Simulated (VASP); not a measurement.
# PbO (Litharge): the band gap up a ladder of functionals, part 2 of 9

Wanted: bands and gap of PbO (Litharge) from one functional after another. LASPH is on for some levels and off for others; the table marks which. The start is a cell from a database of measured crystal structures.

VASP 6.6.1, plane waves and PAW; the level of theory is named at each step.

Still holding for the runs below: Spin-orbit coupling is off here; with elements this heavy it splits and shifts levels by tenths of an eV or more.

So far, least gap on mesh and path (eV): step 2 (bands, level LDA, k 4×4×3) 1.09.

The database entry behind the starting cell differs from later determinations by our own check (an axis about 0.4 % long against later determinations), so it need not match the best structure at ambient conditions.

### 3. Bands with PBEsol, k 4×4×3

This step: PBEsol; plane waves and PAW (Pb_d, O) (VASP 6.6.1).

PBEsol restores the gradient expansion of exchange and is tuned for the cells of solids.

Contents of INCAR:

```
SYSTEM = PbO
PREC = Accurate
ENCUT = 520
EDIFF = 1E-06
NELM = 100
ISMEAR = 0
SIGMA = 0.02
LREAL = .FALSE.
ALGO = Normal
GGA = PS
NBANDS = 34
LORBIT = 11
LWAVE = .FALSE.
LCHARG = .FALSE.
KPAR = 4
NCORE = 2
```

Contents of POSCAR:

```
PbO
1.0
    3.9900000000      0.0000000000      0.0000000000
    0.0000000000      3.9900000000      0.0000000000
    0.0000000000      0.0000000000      5.0100000000
Pb O
2 2
Direct
    0.0000000000      0.5000000000      0.2400000000
    0.5000000000      0.0000000000      0.7600000000
    0.0000000000      0.0000000000      0.0000000000
    0.5000000000      0.5000000000      0.0000000000
```

Contents of KPOINTS:

```
Automatic mesh
0
Gamma
4 4 3
0 0 0
```

Contents of KPOINTS_OPT:

```
Line mode
16
Line-mode
Reciprocal
  0.00000000   0.00000000   0.00000000 GAMMA
  0.00000000   0.50000000   0.00000000 X

  0.00000000   0.50000000   0.00000000 X
  0.50000000   0.50000000   0.00000000 M

  0.50000000   0.50000000   0.00000000 M
  0.00000000   0.00000000   0.00000000 GAMMA

  0.00000000   0.00000000   0.00000000 GAMMA
  0.00000000   0.00000000   0.50000000 Z

  0.00000000   0.00000000   0.50000000 Z
  0.00000000   0.50000000   0.50000000 R

  0.00000000   0.50000000   0.50000000 R
  0.50000000   0.50000000   0.50000000 A

  0.50000000   0.50000000   0.50000000 A
  0.00000000   0.00000000   0.50000000 Z

  0.00000000   0.50000000   0.00000000 X
  0.00000000   0.50000000   0.50000000 R

  0.50000000   0.50000000   0.00000000 M
  0.50000000   0.50000000   0.50000000 A
```

The projector-augmented-wave data sets are Pb_d and O (PBE family, release 64).

On the command line:

```sh
$ mpirun -np 8 vasp_std
```

Numbers of over 12 decimals in the logs are rounded to 6 here.

Output:

```text
[banner, memory and clock lines left out]
running    8 mpi-ranks, on    1 nodes
 distrk:  each k-point on    2 cores,    4 groups
 distr:  one band on    2 cores,    1 groups

 POSCAR found type information on POSCAR PbO
 POSCAR found :  2 types and       4 ions
 [... a notice as in an earlier step ...]

 LDA part: xc-table for (Slater+PW92), standard interpolation
 POSCAR, INCAR and KPOINTS ok, starting setup
 FFT: planning ... GRIDC
 FFT: planning ... GRID_SOFT
 FFT: planning ... GRID
 WAVECAR not read
 entering main loop
       N       E                     dE             d eps       ncg     rms          rms(c)
DAV:   1     0.458329825452E+03    0.45833E+03   -0.18929E+04   816   0.140E+03
DAV:   2     0.302012804786E+02   -0.42813E+03   -0.40087E+03   832   0.389E+02
DAV:   3    -0.244188433898E+02   -0.54620E+02   -0.52977E+02   994   0.152E+02
DAV:   4    -0.268991728723E+02   -0.24803E+01   -0.24715E+01  1000   0.330E+01
DAV:   5    -0.269831520821E+02   -0.83979E-01   -0.83955E-01  1104   0.636E+00    0.114E+01
DAV:   6    -0.231217719854E+02    0.38614E+01   -0.18083E+01  1244   0.309E+01    0.539E+00
DAV:   7    -0.229126664204E+02    0.20911E+00   -0.23910E+00  1054   0.958E+00    0.241E+00
DAV:   8    -0.228700396189E+02    0.42627E-01   -0.49276E-01   936   0.380E+00    0.802E-01
DAV:   9    -0.228620226985E+02    0.80169E-02   -0.36154E-02  1264   0.126E+00    0.277E-01
DAV:  10    -0.228625643226E+02   -0.54162E-03   -0.85727E-03  1074   0.597E-01    0.671E-02
DAV:  11    -0.228624422406E+02    0.12208E-03   -0.89691E-04  1328   0.228E-01    0.464E-02
DAV:  12    -0.228624234508E+02    0.18790E-04   -0.14439E-04  1212   0.941E-02    0.103E-02
DAV:  13    -0.228624211664E+02    0.22844E-05   -0.23081E-05  1198   0.363E-02    0.428E-03
DAV:  14    -0.228624209886E+02    0.17785E-06   -0.29633E-06   880   0.963E-03
   1 F= -.22862421E+02 E0= -.22862421E+02  d E =-.218164E-22
 Start KPOINTS_OPT (optional k-point list driver)
k-point batch [1-12\144]
       N       E                     dE             ncg
DAV:   1     0.277205148454E+04   -0.11933E+04      816
DAV:   2    -0.227751628677E+04   -0.50496E+04      840
DAV:   3    -0.290235428246E+04   -0.62484E+03      946
DAV:   4    -0.293261080733E+04   -0.30257E+02     1006
DAV:   5    -0.293368063305E+04   -0.10698E+01     1128
DAV:   6    -0.293371780534E+04   -0.37172E-01     1146
DAV:   7    -0.293371836921E+04   -0.56387E-03     1136
DAV:   8    -0.293371838608E+04   -0.16866E-04      990
DAV:   9    -0.293371838625E+04   -0.16533E-06      712
[...]
k-point batch [133-144\144]
       N       E                     dE             ncg
DAV:   1     0.260245065291E+04   -0.14477E+05      816
DAV:   2    -0.230871439867E+04   -0.49112E+04      840
DAV:   3    -0.292558537613E+04   -0.61687E+03     1014
DAV:   4    -0.295289573936E+04   -0.27310E+02      992
DAV:   5    -0.295388734964E+04   -0.99161E+00     1168
DAV:   6    -0.295392011959E+04   -0.32770E-01     1092
DAV:   7    -0.295392117562E+04   -0.10560E-02     1154
DAV:   8    -0.295392118254E+04   -0.69262E-05     1036
DAV:   9    -0.295392118267E+04   -0.13004E-06      708
```

Elapsed: 36 s, on 8 MPI ranks of AMD EPYC 7R43, shared host; peak memory 1.2 GiB; 4.7 min of CPU time.

Parts of OUTCAR (step 3):

```text
 Found     12 irreducible k-points:

   NELECT =      40.0000    total number of electrons

 E-fermi :   5.0260

 k-point     1 :       0.0000    0.0000    0.0000
  band No.  band energies     occupation
    ...
     16       0.7037      2.00000
     17       3.2534      2.00000
     18       3.3346      2.00000
     19       3.3346      2.00000
     20       4.8936      2.00000
     21       7.2462      0.00000
     22      10.4082      0.00000
     23      10.4272      0.00000
     24      10.4272      0.00000
     25      11.4582      0.00000
    ...

 k-point     2 :       0.2500    0.0000    0.0000
  band No.  band energies     occupation
    ...
     16       1.0702      2.00000
     17       2.4600      2.00000
     18       2.9249      2.00000
     19       3.0244      2.00000
     20       4.6927      2.00000
     21       8.3979      0.00000
     22       8.4089      0.00000
     23      10.3685      0.00000
     24      10.7491      0.00000
     25      11.2774      0.00000
    ...

  Total       -0.3379648     -0.3379648     -0.5386214      0.0000000     -0.0000000      0.0000000
  in kB       -6.7888870     -6.7888870    -10.8195862      0.0000000     -0.0000000      0.0000000
  external PRESSURE =      -8.1324534 kB  Pullay stress =       0.0000000 kB

 POSITION                                       TOTAL-FORCE (eV/Angst)
 -----------------------------------------------------------------------------------
      0.00000      1.99500      1.20240         0.000000      0.000000     -0.290374
      1.99500      0.00000      3.80760        -0.000000      0.000000      0.290374
      0.00000      0.00000      0.00000         0.000000      0.000000      0.000000
      1.99500      1.99500      0.00000         0.000000     -0.000000      0.000000
 -----------------------------------------------------------------------------------
    total drift:                                0.000000      0.000000      0.000000

  FREE ENERGIE OF THE ION-ELECTRON SYSTEM (eV)
  ---------------------------------------------------
  free  energy   TOTEN  =       -22.8624209886 eV

  energy  without entropy=      -22.8624209886  energy(sigma->0) =      -22.86242099

 total charge
# of ion       s       p       d       tot
------------------------------------------
    1        1.366   0.624   9.875  11.866
    2        1.366   0.624   9.875  11.866
    3        1.574   3.366   0.000   4.940
    4        1.574   3.366   0.000   4.940
--------------------------------------------------
tot          5.880   7.980  19.750  33.610

[... 9 parts as in an earlier step ...]

[... 5 further parts left out ...]
```

The PAW data sets were made with PBE, which is usual practice but a small mismatch for other functionals.

This step gave:

```
free energy (TOTEN)               : -22.86 eV
Fermi energy                      : 5.026 eV
pressure                          : -0.8132 GPa
least gap on mesh and path        : 1.091 eV
least direct gap on mesh and path : 2.044 eV
```

The electronic bands at the labelled points (eV, zero at the valence-band top; v1 is the highest filled band, c1 the lowest empty one):

| point | v4 | v3 | v2 | v1 | c1 | c2 | c3 | c4 |
| --- | --- | --- | --- | --- | --- | --- | --- | --- |
| Γ | -1.65 | -1.57 | -1.57 | -0.01 | 2.34 | 5.50 | 5.52 | 5.52 |
| X | -2.93 | -2.93 | -1.65 | -1.65 | 3.33 | 3.33 | 6.57 | 6.57 |
| M | -1.66 | -1.66 | -0.95 | -0.95 | 1.09 | 1.09 | 5.16 | 5.16 |
| Γ | -1.65 | -1.57 | -1.57 | -0.01 | 2.34 | 5.50 | 5.52 | 5.52 |
| Z | -1.69 | -1.60 | -1.60 | -0.93 | 1.93 | 3.89 | 3.89 | 4.17 |
| R | -2.89 | -2.89 | -0.97 | -0.97 | 3.03 | 3.03 | 6.21 | 6.21 |
| A | -2.27 | -2.27 | -0.96 | -0.96 | 3.38 | 3.38 | 4.70 | 4.70 |
| Z | -1.69 | -1.60 | -1.60 | -0.93 | 1.93 | 3.89 | 3.89 | 4.17 |
| jump to X | -2.93 | -2.93 | -1.65 | -1.65 | 3.33 | 3.33 | 6.57 | 6.57 |
| R | -2.89 | -2.89 | -0.97 | -0.97 | 3.03 | 3.03 | 6.21 | 6.21 |
| jump to M | -1.66 | -1.66 | -0.95 | -0.95 | 1.09 | 1.09 | 5.16 | 5.16 |
| A | -2.27 | -2.27 | -0.96 | -0.96 | 3.38 | 3.38 | 4.70 | 4.70 |

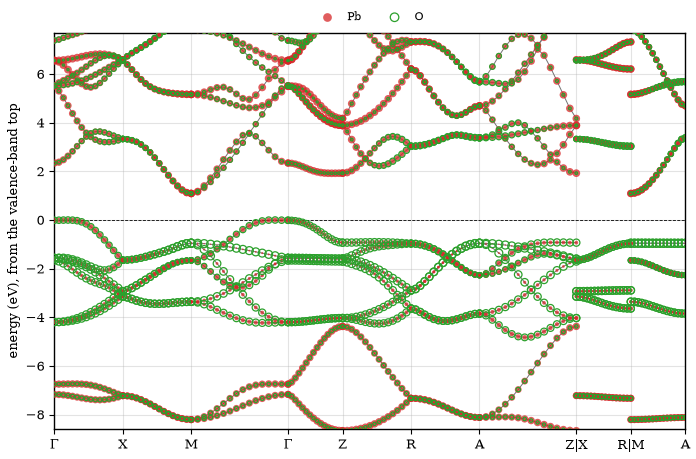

Electronic bands along the path; dots are coloured as in the legend, and their area grows with the weight.

Force by atom:

| atom | x (eV/Å) | y (eV/Å) | z (eV/Å) | size |
| --- | --- | --- | --- | --- |
| Pb1 | 0.000 | 0.000 | -0.290 | 0.290 |
| Pb2 | 0.000 | 0.000 | 0.290 | 0.290 |
| O3 | 0.000 | 0.000 | 0.000 | 0.000 |
| O4 | 0.000 | 0.000 | 0.000 | 0.000 |

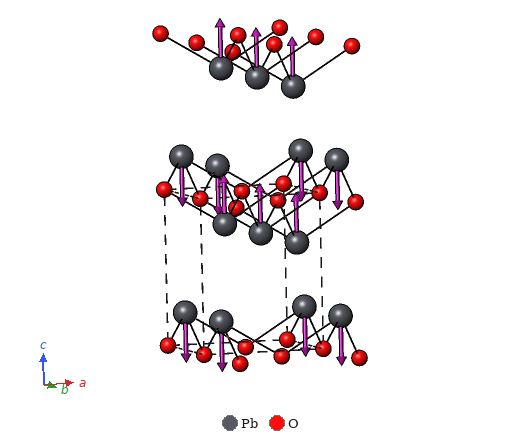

Force as arrows, the longest 0.290 eV/Å. 1×2×2 cells are drawn. Some periodic images of atoms are drawn too.

The gap is 1.09 eV, indirect. That is the gap of LDA again; the cost is about the same.

### 4. Bands with PBE, k 4×4×3

This step: PBE; plane waves and PAW (Pb_d, O) (VASP 6.6.1).

PBE, the usual starting point, adds the gradient of the density.

INCAR: that of step 3 with these lines changed.

```diff
@@ -9,3 +9,3 @@
 ALGO = Normal
-GGA = PS
+GGA = PE
 NBANDS = 34
```

POSCAR is that of step 3.

KPOINTS is that of step 3.

KPOINTS_OPT is that of step 3.

On the command line:

```sh
$ mpirun -np 8 vasp_std
```

Output:

```text
[banner, memory and clock lines left out]
running    8 mpi-ranks, on    1 nodes
[...]
LDA part: xc-table for (Slater+PW92), standard interpolation
 POSCAR, INCAR and KPOINTS ok, starting setup
[...]
entering main loop
       N       E                     dE             d eps       ncg     rms          rms(c)
DAV:   1     0.461556917772E+03    0.46156E+03   -0.18963E+04   816   0.140E+03
DAV:   2     0.316955879817E+02   -0.42986E+03   -0.40233E+03   832   0.390E+02
DAV:   3    -0.235387934526E+02   -0.55234E+02   -0.53627E+02  1002   0.153E+02
DAV:   4    -0.260183574355E+02   -0.24796E+01   -0.24717E+01   992   0.332E+01
[...]
DAV:  12    -0.214320576470E+02    0.20200E-04   -0.19855E-04  1186   0.107E-01    0.140E-02
DAV:  13    -0.214320560740E+02    0.15729E-05   -0.32643E-05  1056   0.356E-02    0.569E-03
DAV:  14    -0.214320556750E+02    0.39906E-06   -0.28769E-06   944   0.103E-02
   1 F= -.21432056E+02 E0= -.21432056E+02  d E =-.332478E-19
 Start KPOINTS_OPT (optional k-point list driver)
k-point batch [1-12\144]
       N       E                     dE             ncg
DAV:   1     0.285022096499E+04   -0.11151E+04      816
DAV:   2    -0.220888982310E+04   -0.50591E+04      840
DAV:   3    -0.283788115251E+04   -0.62899E+03      944
DAV:   4    -0.286813650120E+04   -0.30255E+02     1014
DAV:   5    -0.286920486740E+04   -0.10684E+01     1120
DAV:   6    -0.286924179451E+04   -0.36927E-01     1130
DAV:   7    -0.286924248059E+04   -0.68607E-03     1144
DAV:   8    -0.286924250838E+04   -0.27794E-04     1006
DAV:   9    -0.286924250856E+04   -0.17809E-06      720
[...]
k-point batch [133-144\144]
       N       E                     dE             ncg
DAV:   1     0.267897641636E+04   -0.14401E+05      816
DAV:   2    -0.223895350271E+04   -0.49179E+04      840
DAV:   3    -0.286078459003E+04   -0.62183E+03     1012
DAV:   4    -0.288821401752E+04   -0.27429E+02      992
DAV:   5    -0.288920634525E+04   -0.99233E+00     1168
DAV:   6    -0.288923841631E+04   -0.32071E-01     1090
DAV:   7    -0.288923946920E+04   -0.10529E-02     1178
DAV:   8    -0.288923947631E+04   -0.71101E-05      986
DAV:   9    -0.288923947645E+04   -0.13812E-06      714
```

Wall time 38 s (8 MPI ranks); peak memory 1.3 GiB.

OUTCAR, selected parts (step 4):

```text
  Total        1.7273707      1.7273707      1.1336265      0.0000000      0.0000000      0.0000000
  in kB       34.6986526     34.6986526     22.7717831      0.0000000      0.0000000      0.0000000
  external PRESSURE =      30.7230294 kB  Pullay stress =       0.0000000 kB

 POSITION                                       TOTAL-FORCE (eV/Angst)
 -----------------------------------------------------------------------------------
      0.00000      1.99500      1.20240         0.000000      0.000000      0.026946
      1.99500      0.00000      3.80760        -0.000000     -0.000000     -0.026946
      0.00000      0.00000      0.00000        -0.000000     -0.000000      0.000000
      1.99500      1.99500      0.00000        -0.000000      0.000000      0.000000
 -----------------------------------------------------------------------------------
    total drift:                                0.000000      0.000000      0.000000

  FREE ENERGIE OF THE ION-ELECTRON SYSTEM (eV)
  ---------------------------------------------------
  free  energy   TOTEN  =       -21.4320556750 eV

  energy  without entropy=      -21.4320556750  energy(sigma->0) =      -21.43205567

[... 2 parts as in an earlier step ...]

[... 1 further part left out ...]
[key lines of the parts left out:]
E-fermi :   5.1970
```

At this level the cell is under a pressure of 3.1 GPa, so at these settings it is away from equilibrium.

Electronic bands along the path, in eV, zero at the valence-band top; v1 is the highest filled band, c1 the lowest empty one:

| point | v4 | v3 | v2 | v1 | c1 | c2 | c3 | c4 |
| --- | --- | --- | --- | --- | --- | --- | --- | --- |
| Γ | -1.65 | -1.56 | -1.56 | -0.01 | 2.41 | 5.54 | 5.54 | 5.60 |
| X | -2.90 | -2.90 | -1.64 | -1.64 | 3.38 | 3.38 | 6.61 | 6.61 |
| M | -1.66 | -1.66 | -0.96 | -0.96 | 1.15 | 1.15 | 5.25 | 5.25 |
| Γ | -1.65 | -1.56 | -1.56 | -0.01 | 2.41 | 5.54 | 5.54 | 5.60 |
| Z | -1.69 | -1.59 | -1.59 | -0.94 | 2.03 | 3.94 | 3.94 | 4.23 |
| R | -2.87 | -2.87 | -0.98 | -0.98 | 3.08 | 3.08 | 6.24 | 6.24 |
| A | -2.26 | -2.26 | -0.96 | -0.96 | 3.41 | 3.41 | 4.76 | 4.76 |
| Z | -1.69 | -1.59 | -1.59 | -0.94 | 2.03 | 3.94 | 3.94 | 4.23 |
| jump to X | -2.90 | -2.90 | -1.64 | -1.64 | 3.38 | 3.38 | 6.61 | 6.61 |
| R | -2.87 | -2.87 | -0.98 | -0.98 | 3.08 | 3.08 | 6.24 | 6.24 |
| jump to M | -1.66 | -1.66 | -0.96 | -0.96 | 1.15 | 1.15 | 5.25 | 5.25 |
| A | -2.26 | -2.26 | -0.96 | -0.96 | 3.41 | 3.41 | 4.76 | 4.76 |

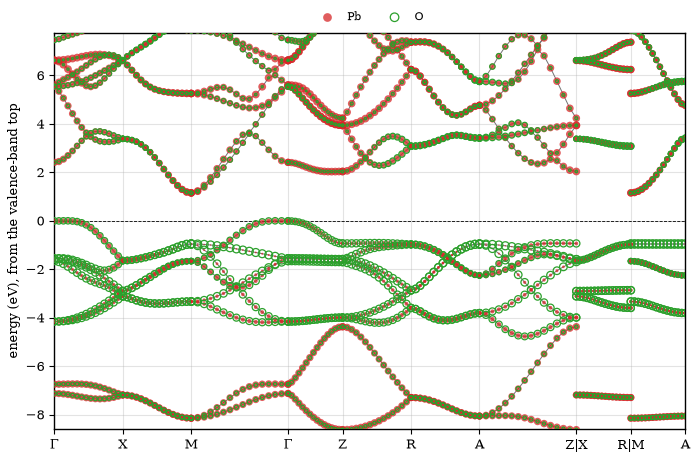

Electronic bands along the path; dots are coloured as in the legend, and their area grows with the weight.

The gap is 1.15 eV, indirect. Against LDA that is +0.06 eV; the cost is about the same.

### 5. Bands with r2SCAN, k 4×4×3

This step: r2SCAN; plane waves and PAW (Pb_d, O) (VASP 6.6.1).

r2SCAN adds the kinetic-energy density, costs more than a GGA and is run with LASPH.

INCAR: that of step 4 with these lines changed.

```diff
@@ -9,3 +9,4 @@
 ALGO = Normal
-GGA = PE
+METAGGA = R2SCAN
+LASPH = .TRUE.
 NBANDS = 34
```

POSCAR is that of step 4.

KPOINTS is that of step 4.

KPOINTS_OPT is that of step 4.

On the command line:

```sh
$ mpirun -np 8 vasp_std
```

Output:

```text
[banner, memory and clock lines left out]
running    8 mpi-ranks, on    1 nodes
[...]
[... a notice as in an earlier step ...]

 LDA part: xc-table for (None), standard interpolation
 POSCAR, INCAR and KPOINTS ok, starting setup
[...]
entering main loop
       N       E                     dE             d eps       ncg     rms          rms(c)
DAV:   1     0.355674197411E+03    0.35567E+03   -0.19348E+04   816   0.143E+03
DAV:   2    -0.860094063057E+02   -0.44168E+03   -0.41329E+03   832   0.398E+02
DAV:   3    -0.142487045783E+03   -0.56478E+02   -0.54790E+02  1002   0.156E+02
DAV:   4    -0.145086018551E+03   -0.25990E+01   -0.25902E+01   984   0.341E+01
[...]
DAV:  13    -0.129497293164E+03    0.30084E-04   -0.40591E-04   968   0.125E-01    0.351E-02
DAV:  14    -0.129497284388E+03    0.87760E-05   -0.35185E-05  1098   0.519E-02    0.809E-03
DAV:  15    -0.129497284195E+03    0.19322E-06   -0.43949E-06  1022   0.151E-02
   1 F= -.12949728E+03 E0= -.12949728E+03  d E =-.109814E-21
 Start KPOINTS_OPT (optional k-point list driver)
k-point batch [1-12\144]
       N       E                     dE             ncg
DAV:   1     0.273258103358E+04   -0.12328E+04      816
DAV:   2    -0.249781411904E+04   -0.52304E+04      832
DAV:   3    -0.314987415187E+04   -0.65206E+03      960
DAV:   4    -0.318045319380E+04   -0.30579E+02      996
DAV:   5    -0.318155119027E+04   -0.10980E+01     1144
DAV:   6    -0.318158665649E+04   -0.35466E-01     1092
DAV:   7    -0.318158766940E+04   -0.10129E-02     1160
DAV:   8    -0.318158767625E+04   -0.68423E-05     1042
DAV:   9    -0.318158767635E+04   -0.10659E-06      686
[...]
k-point batch [133-144\144]
       N       E                     dE             ncg
DAV:   1     0.256038310303E+04   -0.14519E+05      816
DAV:   2    -0.252945884737E+04   -0.50898E+04      840
DAV:   3    -0.317361264167E+04   -0.64415E+03     1002
DAV:   4    -0.320125070170E+04   -0.27638E+02     1000
DAV:   5    -0.320229546954E+04   -0.10448E+01     1150
DAV:   6    -0.320233062918E+04   -0.35160E-01     1090
DAV:   7    -0.320233162990E+04   -0.10007E-02     1156
DAV:   8    -0.320233163834E+04   -0.84338E-05     1048
DAV:   9    -0.320233163848E+04   -0.14576E-06      708
```

It took 2.1 min on 8 MPI ranks; peak memory 1.3 GiB.

From OUTCAR (step 5):

```text
  Total        0.1845289      0.1845289     -0.0609306      0.0000000      0.0000000      0.0000000
  in kB        3.7067333      3.7067333     -1.2239469      0.0000000      0.0000000      0.0000000
  external PRESSURE =       2.0631732 kB  Pullay stress =       0.0000000 kB

 POSITION                                       TOTAL-FORCE (eV/Angst)
 -----------------------------------------------------------------------------------
      0.00000      1.99500      1.20240        -0.000000      0.000000     -0.291346
      1.99500      0.00000      3.80760         0.000000     -0.000000      0.291346
      0.00000      0.00000      0.00000        -0.000000      0.000000     -0.000000
      1.99500      1.99500      0.00000         0.000000     -0.000000     -0.000000
 -----------------------------------------------------------------------------------
    total drift:                                0.000000      0.000000      0.000000

  FREE ENERGIE OF THE ION-ELECTRON SYSTEM (eV)
  ---------------------------------------------------
  free  energy   TOTEN  =      -129.4972841950 eV

  energy  without entropy=     -129.4972841950  energy(sigma->0) =     -129.49728420

[... 2 parts as in an earlier step ...]

[... 1 further part left out ...]
[key lines of the parts left out:]
E-fermi :   4.9784
```

Electronic bands along the path, in eV, zero at the valence-band top; v1 is the highest filled band, c1 the lowest empty one:

| point | v4 | v3 | v2 | v1 | c1 | c2 | c3 | c4 |
| --- | --- | --- | --- | --- | --- | --- | --- | --- |
| Γ | -1.77 | -1.68 | -1.68 | 0.00 | 2.83 | 5.94 | 5.94 | 5.97 |
| X | -3.03 | -3.03 | -1.71 | -1.71 | 3.74 | 3.74 | 7.06 | 7.06 |
| M | -1.76 | -1.76 | -1.06 | -1.06 | 1.46 | 1.46 | 5.64 | 5.64 |
| Γ | -1.77 | -1.68 | -1.68 | 0.00 | 2.83 | 5.94 | 5.94 | 5.97 |
| Z | -1.81 | -1.71 | -1.71 | -1.00 | 2.39 | 4.29 | 4.29 | 4.48 |
| R | -3.00 | -3.00 | -1.05 | -1.05 | 3.40 | 3.40 | 6.67 | 6.67 |
| A | -2.36 | -2.36 | -1.06 | -1.06 | 3.74 | 3.74 | 5.21 | 5.21 |
| Z | -1.81 | -1.71 | -1.71 | -1.00 | 2.39 | 4.29 | 4.29 | 4.48 |
| jump to X | -3.03 | -3.03 | -1.71 | -1.71 | 3.74 | 3.74 | 7.06 | 7.06 |
| R | -3.00 | -3.00 | -1.05 | -1.05 | 3.40 | 3.40 | 6.67 | 6.67 |
| jump to M | -1.76 | -1.76 | -1.06 | -1.06 | 1.46 | 1.46 | 5.64 | 5.64 |
| A | -2.36 | -2.36 | -1.06 | -1.06 | 3.74 | 3.74 | 5.21 | 5.21 |

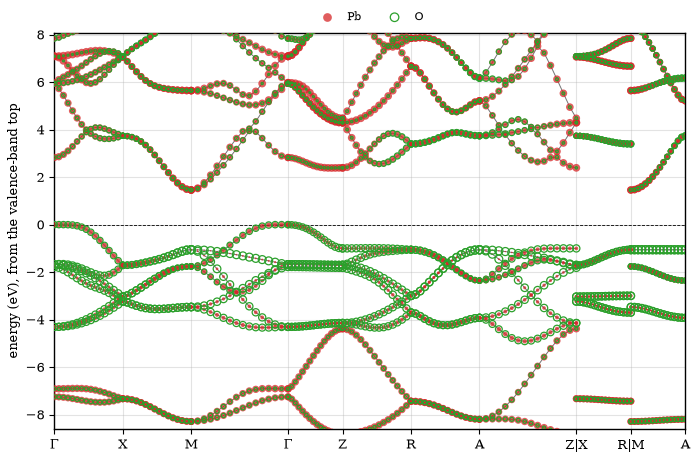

Electronic bands along the path; dots are coloured as in the legend, and their area grows with the weight.

The gap is 1.46 eV, indirect. Against LDA that is +0.36 eV; this run took 3.4 times the core time.

(Part 2 of 9 ends here.)

[Lines on the potential files, build, host, timing and source positions are cut from VASP's logs without a mark.]

[Logs are printed without paths, hosts, clocks, repeated set-up lines and the standing remarks that a program may print on its own settings, such as how far it seeks lower states.]

[Hosts, paths, dates, database ids (printed as entryN), source tags and the programs' standing remarks are cut or masked in the printed files.]

[A measured line is paired with the nearest computed mode of its activity, which favours agreement.]

[In band tables of VASP the shares of atoms and orbitals are scaled to a sum of 1 inside the atoms' spheres.]
